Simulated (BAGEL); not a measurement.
# B3LYP/cc-pVDZ (density fitting with qzvpp-jkfit) run of SiN2H5F (SMILES N[SiH](N)F)

Aim: the energy change on altering one bond length of SiN2H5F at B3LYP/cc-pVDZ (density fitting with qzvpp-jkfit), from 2 runs. 

The results are computed with BAGEL 1.2.2.

1 further run of the same task is left out (set aside as unsound or not needed).

## (1) The structure to begin with

The species is SiN2H5F (9 atoms), meant as a singlet with charge 0. As SMILES, `N[SiH](N)F`. The coordinates come from a PBE0-D4/def2-TZVP relaxation. This is one conformer, not always the lowest.

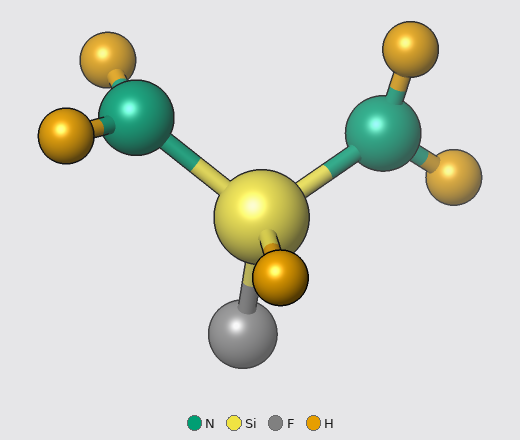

The structure, seen from a chosen angle (nitrogen teal, silicon yellow, fluorine grey, hydrogen amber).

## (2) A single-point energy at B3LYP/cc-pVDZ (density fitting with qzvpp-jkfit)

The input, calc.json:

```json
{ "bagel": [

{
  "title": "molecule",
  "basis": "cc-pvdz.json",
  "df_basis": "qzvpp-jkfit",
  "angstrom": true,
  "geometry": [
    { "atom": "N", "xyz": [   -0.745300,    1.091200,   -0.553800 ] },
    { "atom": "Si", "xyz": [    0.360600,   -0.187700,   -0.386700 ] },
    { "atom": "N", "xyz": [    0.243900,   -0.772200,    1.198500 ] },
    { "atom": "F", "xyz": [   -0.056700,   -1.206800,   -1.552400 ] },
    { "atom": "H", "xyz": [   -1.091200,    1.362900,   -1.458400 ] },
    { "atom": "H", "xyz": [   -0.772300,    1.847100,    0.108800 ] },
    { "atom": "H", "xyz": [    1.799800,    0.074400,   -0.624200 ] },
    { "atom": "H", "xyz": [    0.995300,   -1.289700,    1.622500 ] },
    { "atom": "H", "xyz": [   -0.645500,   -0.965500,    1.628600 ] }
  ]
},
{
  "title": "ks",
  "xc_func": "b3lyp"
},
{
  "title": "print",
  "file": "orbitals.molden",
  "orbitals": true
}

]}
```

The basis set cc-pVDZ is read from a file made from the Basis Set Exchange's data (not shown).

The run is started by

```sh
BAGEL_NUM_THREADS=1 BAGEL calc.json > calc.out
```

The program printed:

```text
* using 1 threads per process

  ===============================================================
  ===============================================================

  *** Geometry ***

  { "atom" : "N", "xyz" : [     -1.408413,      2.062069,     -1.046530 ] },
  { "atom" : "Si", "xyz" : [      0.681435,     -0.354702,     -0.730757 ] },
  { "atom" : "N", "xyz" : [      0.460904,     -1.459247,      2.264837 ] },
  { "atom" : "F", "xyz" : [     -0.107147,     -2.280521,     -2.933611 ] },
  { "atom" : "H", "xyz" : [     -2.062069,      2.575508,     -2.755977 ] },
  { "atom" : "H", "xyz" : [     -1.459435,      3.490513,      0.205602 ] },
  { "atom" : "H", "xyz" : [      3.401129,      0.140596,     -1.179567 ] },
  { "atom" : "H", "xyz" : [      1.880844,     -2.437180,      3.066081 ] },
  { "atom" : "H", "xyz" : [     -1.219818,     -1.824531,      3.077608 ] },

  Number of auxiliary basis functions:      449

  Since a DF basis is specified, we compute 2- and 3-index integrals:
    o Being stored without compression. Storage requirement is 0.026 GB

  Number of basis functions:       85
  Number of electrons      :       42

    * METHOD: MOLECULE                             0.23

  *** Kohn-Sham DFT ***

    * Removing 16334 points whose weight is below 1.00e-10
    * Grid points: 117820

  === Nuclear Repulsion ===
   186.1429506586

       - DIIS with orbital gradients will be used.

  === KS iteration (b3lyp / cc-pvdz.json) ===
      0       -475.00877954          0.10875895           0.50
      1       -455.22520459          0.15877515           0.66
      2       -441.84911152          0.20820540           0.46
      3       -488.62919417          0.11095047           0.41
      4       -498.54220670          0.06746185           0.48
      5       -501.15399596          0.03620624           0.40
      6       -501.93091215          0.00821663           0.35
      7       -501.94194887          0.00759159           0.36
      8       -501.98072355          0.00059111           0.34
      9       -501.98087938          0.00019174           0.36
     10       -501.98089530          0.00007105           0.34
     11       -501.98089711          0.00003185           0.34
     12       -501.98089780          0.00001260           0.34
     13       -501.98089784          0.00001004           0.35
     14       -501.98089790          0.00000081           0.34
     15       -501.98089790          0.00000017           0.33
     16       -501.98089790          0.00000002           0.34
     17       -501.98089790          0.00000001           0.42
     18       -501.98089790          0.00000000           0.49
    * SCF iteration converged.

    * Permanent dipole moment:
           (    0.136524,    -0.455650,    -0.670373) a.u.

    * METHOD: KS                                   8.43

    * METHOD: PRINT                                0.01

  ===============================================================
```

It took 9.6 s on 1 thread of Intel Xeon 6975P-C (Granite Rapids), shared host; peak memory 0.47 GiB.

## (3) The distorted shape

The input, calc.json:

```json
{ "bagel" : [

{
  "title" : "molecule",
  "basis" : "cc-pvdz.json",
  "df_basis" : "qzvpp-jkfit",
  "angstrom" : "true",
  "geometry" : [
    { "atom" : "N", "xyz" : [      -1.647008,       1.712220,      -1.062616 ] },
    { "atom" : "Si", "xyz" : [      -0.541108,       0.433320,      -0.895516 ] },
    { "atom" : "N", "xyz" : [      -0.657808,      -0.151180,       0.689684 ] },
    { "atom" : "F", "xyz" : [      -0.958408,      -0.585780,      -2.061216 ] },
    { "atom" : "H", "xyz" : [      -1.992908,       1.983920,      -1.967216 ] },
    { "atom" : "H", "xyz" : [      -1.674008,       2.468120,      -0.400016 ] },
    { "atom" : "H", "xyz" : [       0.898092,       0.695420,      -1.133016 ] },
    { "atom" : "H", "xyz" : [       0.995300,      -1.289700,       1.622500 ] },
    { "atom" : "H", "xyz" : [      -1.547208,      -0.344480,       1.119784 ] }
  ]
},

{
  "title" : "ks",
  "xc_func" : "b3lyp"
},

{
  "title" : "print",
  "file" : "orbitals.molden",
  "orbitals" : "true"
}

]}
```

The basis set cc-pVDZ is read from a file made from the Basis Set Exchange's data (not shown).

The run is started by

```sh
BAGEL_NUM_THREADS=1 BAGEL calc.json > calc.out
```

The program printed:

```text
* using 1 threads per process

  ===============================================================
  ===============================================================

  *** Geometry ***

  { "atom" : "N", "xyz" : [     -3.112394,      3.235627,     -2.008053 ] },
  { "atom" : "Si", "xyz" : [     -1.022546,      0.818856,     -1.692280 ] },
  { "atom" : "N", "xyz" : [     -1.243077,     -0.285689,      1.303314 ] },
  { "atom" : "F", "xyz" : [     -1.811129,     -1.106964,     -3.895134 ] },
  { "atom" : "H", "xyz" : [     -3.766050,      3.749065,     -3.717499 ] },
  { "atom" : "H", "xyz" : [     -3.163417,      4.664071,     -0.755921 ] },
  { "atom" : "H", "xyz" : [      1.697148,      1.314153,     -2.141090 ] },
  { "atom" : "H", "xyz" : [      1.880844,     -2.437180,      3.066081 ] },
  { "atom" : "H", "xyz" : [     -2.923799,     -0.650973,      2.116085 ] },

  Number of auxiliary basis functions:      449

  Since a DF basis is specified, we compute 2- and 3-index integrals:
    o Being stored without compression. Storage requirement is 0.026 GB

  Number of basis functions:       85
  Number of electrons      :       42

    * METHOD: MOLECULE                             0.16

  *** Kohn-Sham DFT ***

    * Removing 15257 points whose weight is below 1.00e-10
    * Grid points: 118897

  === Nuclear Repulsion ===
   182.4340951269

       - DIIS with orbital gradients will be used.

  === KS iteration (b3lyp / cc-pvdz.json) ===
      0       -475.43611919          0.10737777           1.01
      1       -457.87489735          0.14081803           0.37
      2       -443.70421024          0.20232427           0.36
      3       -489.42664983          0.10818385           0.40
      4       -498.87670696          0.05570595           0.36
      5       -498.33334405          0.06302866           0.33
      6       -501.53530210          0.01676550           0.36
      7       -500.73514157          0.03547927           0.35
      8       -501.75520550          0.00652381           0.35
      9       -501.78123031          0.00179286           0.35
     10       -501.78294413          0.00077920           0.36
     11       -501.78338567          0.00015255           0.37
     12       -501.78340068          0.00009325           0.34
     13       -501.78340813          0.00001796           0.34
     14       -501.78340772          0.00003254           0.36
     15       -501.78340843          0.00000403           0.40
     16       -501.78340844          0.00000473           0.36
     17       -501.78340845          0.00000122           0.44
     18       -501.78340846          0.00000062           0.41
     19       -501.78340846          0.00000053           0.42
     20       -501.78340846          0.00000014           0.40
     21       -501.78340846          0.00000016           0.37
     22       -501.78340846          0.00000004           0.36
     23       -501.78340846          0.00000003           0.35
     24       -501.78340846          0.00000000           0.36
    * SCF iteration converged.

    * Permanent dipole moment:
           (    0.255335,    -0.617011,    -0.491526) a.u.

    * METHOD: KS                                  10.54

    * METHOD: PRINT                                0.01

  ===============================================================
```

Run time: 12 s. Hardware: 1 thread of Intel Xeon 6975P-C (Granite Rapids), shared host; peak memory 0.47 GiB.

## (4) Results

Level: B3LYP/cc-pVDZ (density fitting with qzvpp-jkfit).

| quantity | value |
| --- | --- |
| first shape: total energy | -501.98090 Eh |
| first shape: dipole moment | 2.09 D |
| first shape: HOMO energy | -7.00 eV |
| first shape: LUMO energy | 1.42 eV |
| first shape: HOMO–LUMO gap | 8.42 eV |
| distorted shape: total energy | -501.78341 Eh |
| distorted shape: dipole moment | 2.11 D |
| distorted shape: HOMO energy | -7.12 eV |
| distorted shape: LUMO energy | -4.59 eV |
| distorted shape: HOMO–LUMO gap | 2.53 eV |
| energy change with the N3–H8 bond stretched from 1.006 to 2.213 Å | 5.374 eV |

In words: One bond (distorted shape) is far stretched, which a spin-restricted single reference describes badly; a broken-symmetry solution may lie lower. With the N3–H8 bond stretched from 1.006 to 2.213 Å the energy rises by 5.37 eV (124 kcal/mol). The first shape isn't relaxed at this level, so the change isn't measured from a minimum. A restricted reference can't describe the breaking bond well at this length.
